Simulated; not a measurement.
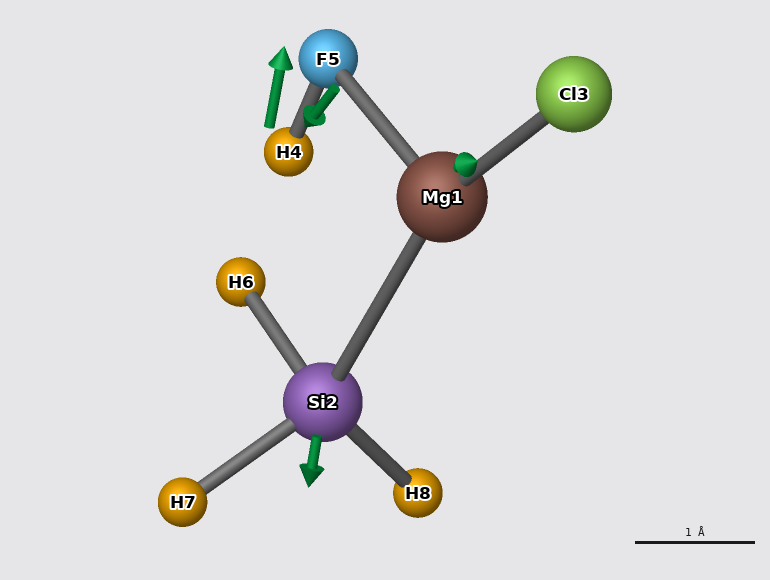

Arrows show the forces on the atoms, 1 Å of arrow for 1 eV/Å; forces under a tenth of the largest aren't drawn. Level of theory: PBE0-D4/def2-SVP.

### On which atom is the force largest, and how large is it?

On H4: 0.73 eV/Å.

### Along which bond is the force strongest?

H4–F5, now 1.015 Å: the forces pull its atoms together, so a first step downhill shortens it.

List the force components in the frame of the picture (x right, y up, z towards the viewer), in eV/Å.

| atom | Fx | Fy | Fz |
| --- | --- | --- | --- |
| Mg1 | 0.17 | 0.05 | 0.26 |
| Si2 | −0.07 | −0.44 | −0.13 |
| Cl3 | 0.02 | 0.01 | 0.02 |
| H4 | 0.13 | 0.69 | 0.23 |
| F5 | −0.26 | −0.33 | −0.40 |
| H6 | 0.00 | 0.00 | 0.00 |
| H7 | 0.00 | 0.01 | 0.01 |
| H8 | 0.01 | 0.01 | 0.00 |

The PBE0-D4/def2-SVP run behind this (8 atoms in its input) needed 34 s on 4 threads of Arm Neoverse V1. The host was shared, so the time is rough. The program was a development build.
